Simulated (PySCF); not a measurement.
**C₆H₁₀FN₃: density, localisation and related maps**

The calculation's input:

```
{"job": {"kind": "nmr", "xc": "PBE0", "basis": "pcSseg-1"}, "charge": 0, "multiplicity": 1}
C     -1.256330    -1.237218     0.626396
C     -0.648614     0.024793     0.009983
C     -0.884098     1.232176     0.912016
C     -1.229519     0.271336    -1.384065
N      0.780101    -0.215415    -0.151154
C      1.841512     0.445853     0.356784
C      2.915969    -0.255500    -0.154047
F      4.205723    -0.012762     0.044261
N      2.471949    -1.261653    -0.913161
N      1.190671    -1.225438    -0.902165
H     -1.031255    -2.095017    -0.001437
H     -2.333724    -1.129823     0.712034
H     -0.843847    -1.413143     1.617544
H     -0.447876     2.131912     0.483918
H     -0.465978     1.068109     1.902566
H     -1.953663     1.392677     1.018649
H     -2.306443     0.398297    -1.323860
H     -0.796695     1.166923    -1.824412
H     -1.005676    -0.574574    -2.027845
H      1.792644     1.299146     0.994958
```

Launched as:

```sh
OMP_NUM_THREADS=1 python probes_run.py task.json out
```

Geometry: GFN2-xTB.

Level of theory: PBE0/pcSseg-1, SCF density, gas phase, non-relativistic in PySCF 2.14.0.

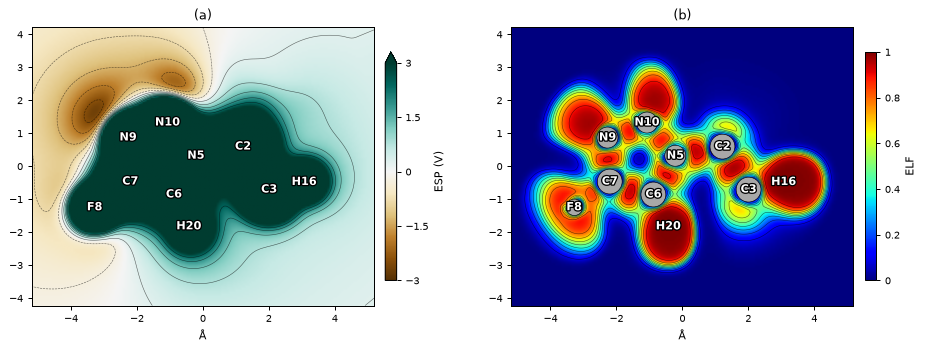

Figure 1. (a) molecular electrostatic potential; (b) ELF on the plane of atoms C7, N9 and N10. Grey discs cover the atomic cores in the ELF map.

**What does the map show?**

The plane passes through C, N, F and H nuclei. N–N (1.28 Å): the ELF peaks at about 0.90 between the atoms: localised, covalent bonding. C–F (1.33 Å): the ELF peaks at about 0.85 between the atoms, as expected for a polar covalent bond. C–N (1.34 Å): the ELF peaks at about 0.90 between the atoms (localised, covalent bonding). C–C (1.38 Å): the ELF peaks at about 0.95 between the atoms, as expected for a covalent bond. C–H (1.07 Å): the ELF climbs to about 1 towards the hydrogen, as it does in any bond to H (a covalent bond by its length). The ELF also peaks beside F8, N9 and N10, away from the bonds: lone-pair regions. In this plane, outside the dense part of the molecule, the potential is most negative (−2.7 V) near N9.

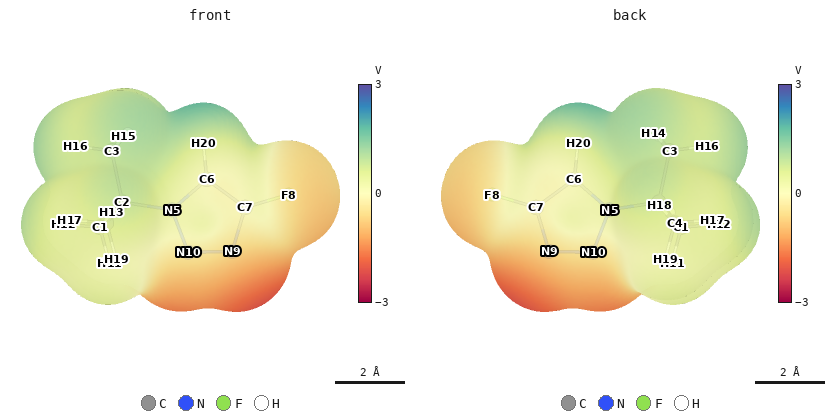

Figure 2. The electrostatic potential painted on the density surface at 0.002 e/bohr³, seen from the front and from behind; red is negative and blue positive.

**Describe the electrostatic potential map.**

The most negative region (about −2.0 V, or −46 kcal/mol for a unit charge) lies over N9, the most positive (about +1.7 V, or +39 kcal/mol for a unit charge) over H20. N9 is a likely acceptor of a hydrogen bond.

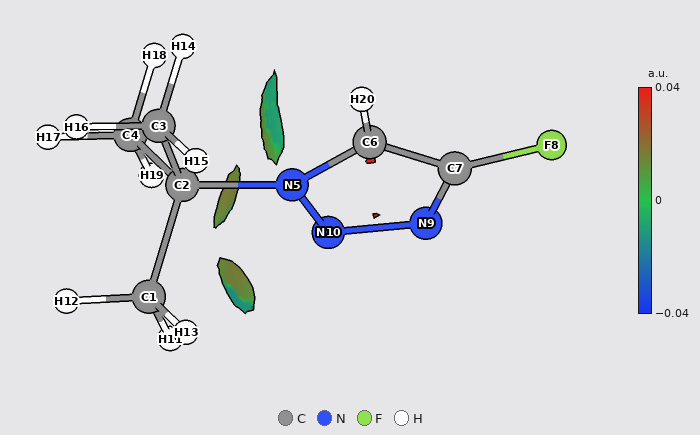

Figure 3. Non-covalent interaction (NCI) plot: the surface where the reduced density gradient is 0.5, for densities under 0.05 a.u., coloured by sign(λ₂)ρ; seen at an oblique angle.

**Identify the weak interactions.**

Between H11 and C1 on one side and N10 and N5 on the other: a weak contact, attractive (blue-green) on one side and crowded (olive to red) on the other; between H19 and C4 on one side and N10 and N5 on the other: a weak contact, attractive (blue-green) on one side and crowded (olive to red) on the other; between C3 and H14 on one side and C6 and H20 on the other: a weak contact, attractive (blue-green) on one side and crowded (olive to red) on the other.

Time and hardware: the PBE0/pcSseg-1 NMR shielding run behind this (20 atoms in its input) needed 2.4 min of wall time on one thread (processor not recorded).
